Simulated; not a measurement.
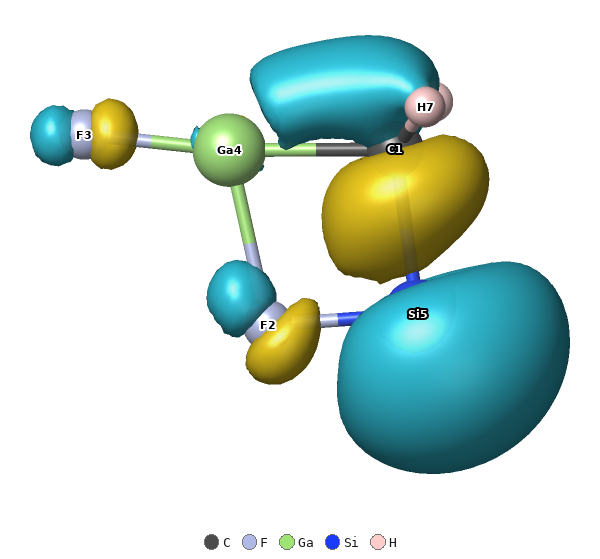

CH$_{2}$F$_{2}$GaSi (charge +1). The HOMO at ±0.1 Å⁻³ᐟ² (yellow and cyan are the two phases), seen across its widest extent.

Geometry: B3LYP-D3(BJ)/def2-SVP.

Computed with isolated molecule in a Gaussian basis; Kohn-Sham density functional theory, functional PBE0.

```xyz
7

C    -0.2466    0.8230    0.7188
F    -1.8401   -0.1159   -1.0302
F    -0.8839   -2.7464    0.3031
Ga   -0.6502   -1.0577    0.4216
Si   -1.3992    1.5542   -0.6699
H    -0.5036    1.1267    1.7518
H     0.8339    1.0234    0.5863
```

Where does this orbital lie, and at what energy?

Answer. It lies mainly on Si5 (about 65 %), C1 (about 20 %) and Ga4 (about 5 %). Its energy is −12.88 eV.

Run time: the run behind this (7 atoms in its input) took 7.8 s of wall time on 2 threads of Intel Xeon Platinum 8375C (Ice Lake). The host was shared, and the program was a development build.
